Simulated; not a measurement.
**Geometry relaxation, with input and output: AlSiH₆ClO (part 1 of 2)**

AlSiH₆ClO, computed with RKS PBE-D4/def2-SVP.

It belongs to a series of runs on one base structure; here: end point A relaxed.

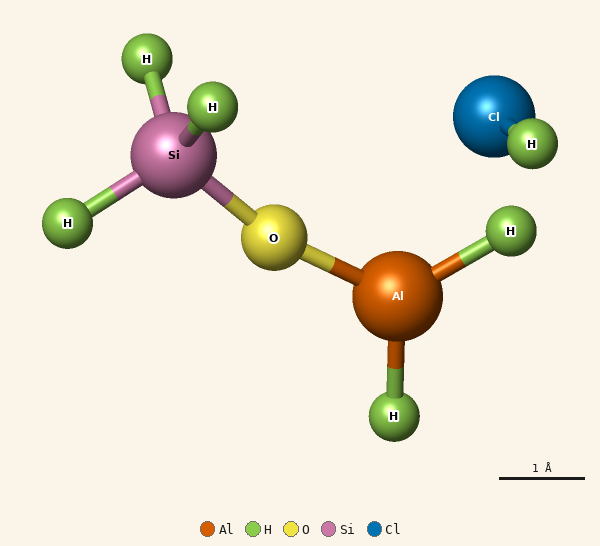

Figure 1. The input geometry (ball-and-stick view, seen at a tilt). Sticks mark near contacts. Bond lengths as drawn: Al–H 1.58 to 1.59 Å, Al–O 1.71 Å, Cl–H 1.34 Å, H–Si 1.50 to 1.51 Å and O–Si 1.67 Å.

## Input
```yaml
crystal:
  periodic: [false, false, false]
  atoms:
    - { symbol: Al, position_ang: [0.238032, -0.164826, -0.034345] }
    - { symbol: H, position_ang: [0.423853, -0.122897, 1.5295] }
    - { symbol: H, position_ang: [1.383525, 0.238345, -1.05632] }
    - { symbol: O, position_ang: [-1.237838, -0.790384, -0.629636] }
    - { symbol: Si, position_ang: [-2.775041, -1.397904, -0.833986] }
    - { symbol: H, position_ang: [-3.043493, -2.492075, 0.166577] }
    - { symbol: H, position_ang: [-3.791143, -0.303979, -0.643245] }
    - { symbol: H, position_ang: [-2.922882, -1.966475, -2.218926] }
    - { symbol: Cl, position_ang: [-0.554735, 2.790773, 1.499477] }
    - { symbol: H, position_ang: [-0.119578, 1.603722, 1.957002] }
basis:
  gaussian: { orbitals: def2-SVP }
hamiltonian:
  xc: pbe
  dispersion: d4
relax:
  f_tol: 0.03
  max_steps: 50
```

Hardware: 2 threads of Arm Neoverse V1, 24 GiB of memory available, shared host.

Launch command:
```bash
dft run input.yaml --threads 2 --pin off --max-ram 3072MiB --backend cpu --events-out ev --progress --plain --runs-dir out
```

## The program's output
```
The last accepted step is kept in [file] (removed where the run ends without a failure and the disk answers)
Engine: dft, aarch64-unknown-linux-gnu
Functional definition: PBE
  parameter kappa = 0.804
  parameter beta = 0.06672455060314922
  exchange = pbe_x(kappa = kappa, mu = beta*pi^2/3)
  correlation = pbe_c(beta = beta)
1075 factors; their error is unknown
mean field evaluation 1: about -29111.4232 eV, gradient 6.0e1 eV
mean field evaluation 2: about -29052.0259 eV, gradient 1.6e2 eV
mean field evaluation 4: about -29118.1273 eV, gradient 5.1e0 eV
mean field evaluation 8: about -29118.1521 eV, gradient 1.2e-1 eV
mean field -29118.15213856 eV, -1070.0723540996 hartree, gradient 7.3e-5 eV, S^2 0.000000; 0 other end points of the search recorded, 0 dependent functions left out
the calculation of the forces begins
reference -29118.15218336 eV, -1070.0723557459 hartree; 29, 29 occupied and 69, 69 virtual orbitals, 1075 factors
relax step   1: F+E_penalty+E_count = -29118.33497337 eV  Δ(F+E_penalty+E_count) = +0.000e0 eV  max|allowed force component| = 8.587e-1 eV/Å  Δτ_max = 0.0000 Å  (24 SCF iters, accepted)
these checks for a lower state are left out or cut short: starts, cluster_reference, orbital_swaps, neighbouring_geometries, increment
1075 factors; their error is unknown
mean field evaluation 16: about -29118.1834 eV, gradient 5.0e0 eV
mean field -29118.21052570 eV, -1070.0744997874 hartree, gradient 1.2e-5 eV, S^2 0.000000; 0 other end points of the search recorded, 0 dependent functions left out
[... from here on the field's lines of each further geometry are left out, up to the last ...]
relax step   2: F+E_penalty+E_count = -29118.39929665 eV  Δ(F+E_penalty+E_count) = -6.432e-2 eV  max|allowed force component| = 3.532e-1 eV/Å  Δτ_max = 0.1925 Å  (27 SCF iters, accepted)
relax step   3: F+E_penalty+E_count = -29118.45819569 eV  Δ(F+E_penalty+E_count) = -5.890e-2 eV  max|allowed force component| = 1.979e-1 eV/Å  Δτ_max = 0.1952 Å  (27 SCF iters, accepted)
relax step   4: F+E_penalty+E_count = -29118.48993206 eV  Δ(F+E_penalty+E_count) = -3.174e-2 eV  max|allowed force component| = 1.447e-1 eV/Å  Δτ_max = 0.1951 Å  (27 SCF iters, accepted)
relax step   5: F+E_penalty+E_count = -29118.48902009 eV  Δ(F+E_penalty+E_count) = +9.120e-4 eV  max|allowed force component| = 2.244e-1 eV/Å  Δτ_max = 0.1465 Å  (26 SCF iters, rejected (line search))
relax step   6: F+E_penalty+E_count = -29118.49856687 eV  Δ(F+E_penalty+E_count) = -8.635e-3 eV  max|allowed force component| = 1.216e-1 eV/Å  Δτ_max = 0.0714 Å  (27 SCF iters, accepted)
relax step   7: F+E_penalty+E_count = -29118.50278980 eV  Δ(F+E_penalty+E_count) = -4.223e-3 eV  max|allowed force component| = 1.837e-1 eV/Å  Δτ_max = 0.0828 Å  (26 SCF iters, accepted)
relax step   8: F+E_penalty+E_count = -29118.50908944 eV  Δ(F+E_penalty+E_count) = -6.300e-3 eV  max|allowed force component| = 2.840e-1 eV/Å  Δτ_max = 0.0835 Å  (27 SCF iters, accepted)
relax step   9: F+E_penalty+E_count = -29118.55814697 eV  Δ(F+E_penalty+E_count) = -4.906e-2 eV  max|allowed force component| = 7.169e-1 eV/Å  Δτ_max = 0.1924 Å  (26 SCF iters, accepted)
relax step  10: F+E_penalty+E_count = -29118.67851652 eV  Δ(F+E_penalty+E_count) = -1.204e-1 eV  max|allowed force component| = 8.240e-1 eV/Å  Δτ_max = 0.0894 Å  (27 SCF iters, accepted)
relax step  11: F+E_penalty+E_count = -29118.89278694 eV  Δ(F+E_penalty+E_count) = -2.143e-1 eV  max|allowed force component| = 1.299e0 eV/Å  Δτ_max = 0.1044 Å  (28 SCF iters, accepted)
relax step  12: F+E_penalty+E_count = -29119.17664215 eV  Δ(F+E_penalty+E_count) = -2.839e-1 eV  max|allowed force component| = 1.465e0 eV/Å  Δτ_max = 0.1535 Å  (33 SCF iters, accepted)
relax step  13: F+E_penalty+E_count = -29119.51854577 eV  Δ(F+E_penalty+E_count) = -3.419e-1 eV  max|allowed force component| = 1.474e0 eV/Å  Δτ_max = 0.1948 Å  (27 SCF iters, accepted)
relax step  14: F+E_penalty+E_count = -29119.69352671 eV  Δ(F+E_penalty+E_count) = -1.750e-1 eV  max|allowed force component| = 3.875e-1 eV/Å  Δτ_max = 0.1455 Å  (27 SCF iters, accepted)
relax step  15: F+E_penalty+E_count = -29119.68956013 eV  Δ(F+E_penalty+E_count) = +3.967e-3 eV  max|allowed force component| = 1.043e0 eV/Å  Δτ_max = 0.1895 Å  (28 SCF iters, rejected (line search))
relax step  16: F+E_penalty+E_count = -29119.75309298 eV  Δ(F+E_penalty+E_count) = -5.957e-2 eV  max|allowed force component| = 4.505e-1 eV/Å  Δτ_max = 0.0924 Å  (29 SCF iters, accepted)
relax step  17: F+E_penalty+E_count = -29119.77260823 eV  Δ(F+E_penalty+E_count) = -1.952e-2 eV  max|allowed force component| = 9.636e-2 eV/Å  Δτ_max = 0.0995 Å  (27 SCF iters, accepted)
relax step  18: F+E_penalty+E_count = -29119.77450558 eV  Δ(F+E_penalty+E_count) = -1.897e-3 eV  max|allowed force component| = 1.427e-1 eV/Å  Δτ_max = 0.1013 Å  (27 SCF iters, accepted)
relax step  19: F+E_penalty+E_count = -29119.77369483 eV  Δ(F+E_penalty+E_count) = +8.108e-4 eV  max|allowed force component| = 9.980e-2 eV/Å  Δτ_max = 0.1274 Å  (27 SCF iters, rejected (line search))
relax step  20: F+E_penalty+E_count = -29119.77899149 eV  Δ(F+E_penalty+E_count) = -4.486e-3 eV  max|allowed force component| = 3.245e-2 eV/Å  Δτ_max = 0.0637 Å  (27 SCF iters, accepted)
relax step  21: F+E_penalty+E_count = -29119.77976230 eV  Δ(F+E_penalty+E_count) = -7.708e-4 eV  max|allowed force component| = 5.049e-2 eV/Å  Δτ_max = 0.0418 Å  (27 SCF iters, accepted)
the calculation of the forces begins
reference -29119.57159414 eV, -1070.1245181301 hartree; 29, 29 occupied and 69, 69 virtual orbitals, 1075 factors
relax step  22: F+E_penalty+E_count = -29119.78014738 eV  Δ(F+E_penalty+E_count) = -3.851e-4 eV  max|allowed force component| = 1.790e-2 eV/Å  Δτ_max = 0.0109 Å  (28 SCF iters, accepted)
```

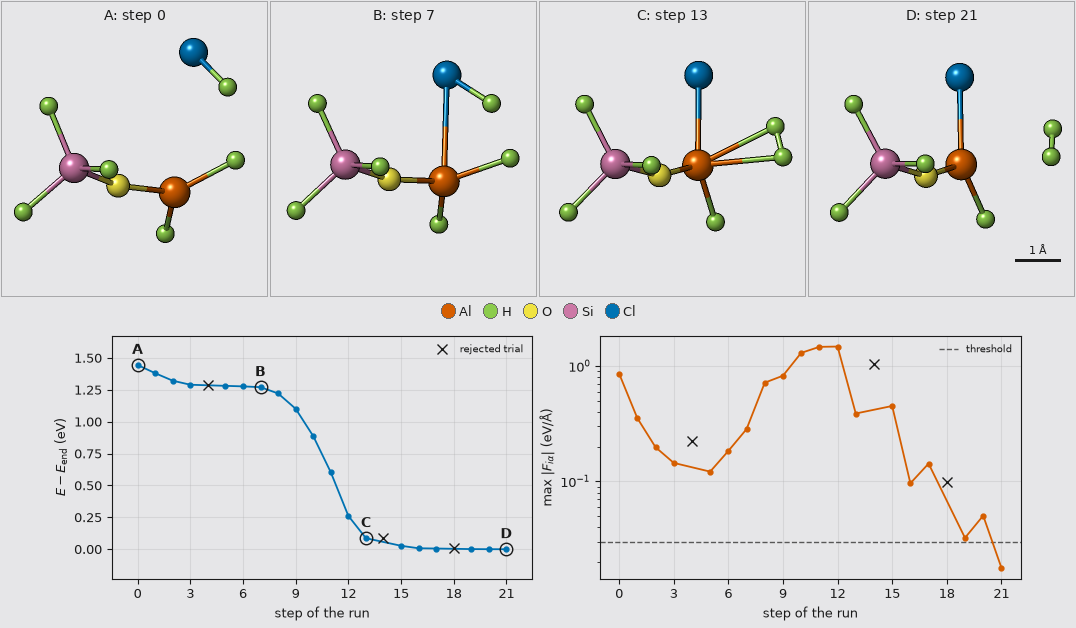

Figure 2. Frames of the relaxation (ball-and-stick view, seen at a tilt) above the curves, on which the letters mark them (the first geometry is step 0 here and step 1 in the log).

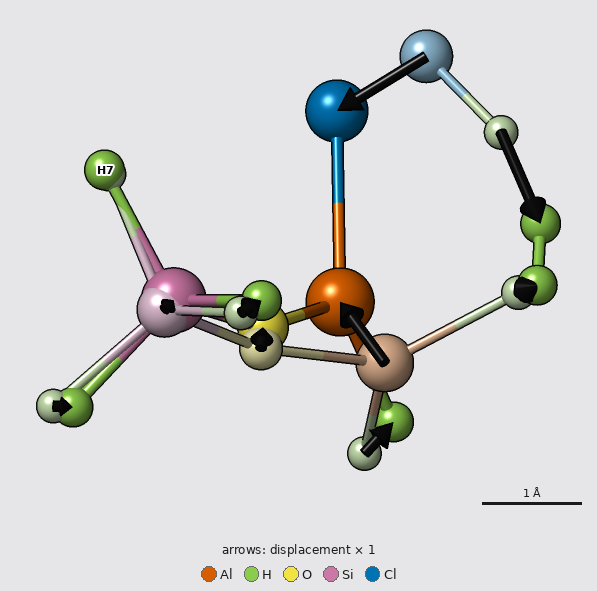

Figure 3. Start (faint) and end (solid) with the displacements as black arrows, at true length (ball-and-stick view, seen at a tilt). The two geometries are laid on each other by the best rigid fit. H10 moves most after the best rigid fit: 1.27 Å. Largest moves by element: H 1.27 Å, Cl 1.07 Å, Al 0.93 Å, O 0.28 Å, Si 0.16 Å. Distances before and after: Cl9–H10 1.345 → 2.856 Å, Al1–Cl9 3.423 → 2.122 Å, H2–H10 1.860 → 0.775 Å, Al1–H2 1.575 → 2.345 Å. New bonds form: Al1–Cl9 (3.42 → 2.12 Å), H2–H10 (1.86 → 0.77 Å). Bonds break: Al1–H2 (1.58 → 2.34 Å), Cl9–H10 (1.34 → 2.86 Å). Among the angles that change: Al1–O4–Si5 166.6° → 160.9°. Over 21 geometry steps the energy falls by 1.445 eV. The largest force component goes from 0.86 to 0.018 eV/Å. The line search rejected the trial steps at points 4, 14, 18 (counted from 0) and went back. (Atoms are counted from 1 in the order of the input.)

```
1075 factors; their error is unknown
mean field -29119.57155142 eV, -1070.1245165602 hartree, gradient 7.2e-6 eV, S^2 0.000000; 1 other end points of the search recorded, 0 dependent functions left out
the calculation of the forces begins
reference -29119.57159414 eV, -1070.1245181301 hartree; 29, 29 occupied and 69, 69 virtual orbitals, 1075 factors
Total energy: -29119.78019010 eV, -1070.1321838901 hartree
Atom 0 at    -0.093312     0.696358    -0.241797 Å, force    -0.002710     0.012383     0.017901 eV/Å
Atom 1 at     0.311196    -0.361622     1.811328 Å, force     0.001220     0.007330     0.003677 eV/Å
Atom 2 at     1.405638     0.501458    -0.692322 Å, force     0.003204    -0.005415    -0.002376 eV/Å
Atom 3 at    -1.252040    -0.516511    -0.558884 Å, force    -0.012678    -0.011456    -0.016934 eV/Å
Atom 4 at    -2.720135    -1.284087    -0.735496 Å, force     0.009218    -0.002861     0.003805 eV/Å
Atom 5 at    -2.877354    -2.325523     0.340470 Å, force    -0.000052    -0.002228     0.003748 eV/Å
Atom 6 at    -3.859021    -0.304092    -0.630922 Å, force     0.001413     0.000903    -0.003254 eV/Å
Atom 7 at    -2.780884    -1.960921    -2.078131 Å, force     0.001002     0.005722     0.004711 eV/Å
Atom 8 at    -0.759847     2.572371     0.492074 Å, force     0.000498     0.009210    -0.002879 eV/Å
Atom 9 at     0.226459     0.376870     2.029778 Å, force    -0.001115    -0.013590    -0.008399 eV/Å
Dipole moment:     0.094741    -0.215307     0.139282 e Å
```

## Trajectory as extended XYZ (Å, eV, eV/Å), 21 of the 22 frames kept, from step=1 to step=22
```
10
Properties=species:S:1:pos:R:3:forces:R:3 step=1 energy=-29118.33497
Al    0.2380   -0.1648   -0.0343   -0.1065   0.1633  -0.3643
H     0.4239   -0.1229    1.5295    0.0535   0.0211   0.4568
H     1.3835    0.2383   -1.0563   -0.0009   0.0024  -0.0053
O    -1.2378   -0.7904   -0.6296   -0.0076  -0.0062   0.0103
Si   -2.7750   -1.3979   -0.8340    0.0114   0.0080   0.0041
H    -3.0435   -2.4921    0.1666   -0.0039   0.0002  -0.0015
H    -3.7911   -0.3040   -0.6432   -0.0019  -0.0007  -0.0021
H    -2.9229   -1.9665   -2.2189    0.0055   0.0010  -0.0022
Cl   -0.5547    2.7908    1.4995    0.2953  -0.8587   0.1666
H    -0.1196    1.6037    1.9570   -0.2450   0.6694  -0.2623
10
Properties=species:S:1:pos:R:3:forces:R:3 step=2 energy=-29118.39930
Al    0.2058   -0.0823   -0.0120   -0.0465   0.1311  -0.0608
H     0.4071   -0.0721    1.5766    0.0601  -0.1104   0.1633
H     1.3644    0.2818   -1.0361   -0.0190   0.0403   0.0319
O    -1.2442   -0.7635   -0.6139   -0.0399  -0.0107   0.0120
Si   -2.7717   -1.3920   -0.8298    0.0319   0.0635   0.0265
H    -3.0405   -2.4867    0.1702    0.0056  -0.0036  -0.0043
H    -3.7959   -0.3046   -0.6453   -0.0252  -0.0077  -0.0053
H    -2.9107   -1.9613   -2.2157    0.0218   0.0001   0.0022
Cl   -0.5205    2.6463    1.3770    0.1127  -0.3532   0.0314
H    -0.0931    1.5286    1.9651   -0.1014   0.2505  -0.1969
10
Properties=species:S:1:pos:R:3:forces:R:3 step=3 energy=-29118.45820
Al    0.1739   -0.0001    0.0314    0.0382  -0.0063   0.1362
H     0.4325   -0.1333    1.6389   -0.0123  -0.0097  -0.1163
H     1.3356    0.3606   -0.9933   -0.0340   0.0702   0.0658
O    -1.2506   -0.7275   -0.5865   -0.0936  -0.0048   0.0140
Si   -2.7669   -1.3777   -0.8207    0.0887   0.1180   0.0617
H    -3.0361   -2.4758    0.1754    0.0064  -0.0083  -0.0061
H    -3.8020   -0.2994   -0.6427   -0.0481  -0.0138  -0.0102
H    -2.8930   -1.9465   -2.2086    0.0374   0.0048   0.0060
Cl   -0.5118    2.5251    1.2241    0.0410  -0.1979  -0.0587
H    -0.0809    1.4690    1.9180   -0.0238   0.0478  -0.0924
10
Properties=species:S:1:pos:R:3:forces:R:3 step=4 energy=-29118.48993
Al    0.1655    0.0363    0.0674    0.0238   0.0092   0.0557
H     0.4417   -0.1533    1.6767    0.0094  -0.0225  -0.1279
H     1.3192    0.4412   -0.9495    0.0004  -0.0169   0.0731
O    -1.2543   -0.6945   -0.5622   -0.1238  -0.0535   0.0187
Si   -2.7639   -1.3549   -0.8065    0.1447   0.0906   0.0477
H    -3.0299   -2.4616    0.1813   -0.0037   0.0021   0.0062
H    -3.8143   -0.2892   -0.6368   -0.0394  -0.0121  -0.0045
H    -2.8736   -1.9264   -2.1951    0.0282   0.0166   0.0031
Cl   -0.5208    2.3904    1.0833   -0.0478   0.0573  -0.0184
H    -0.0688    1.4063    1.8776    0.0084  -0.0707  -0.0537
```

Timing: the PBE-D4/def2-SVP relaxation behind this (10 atoms in its input) took 50 s on 2 threads of Arm Neoverse V1. The machine was shared with other jobs. The program was a development build.
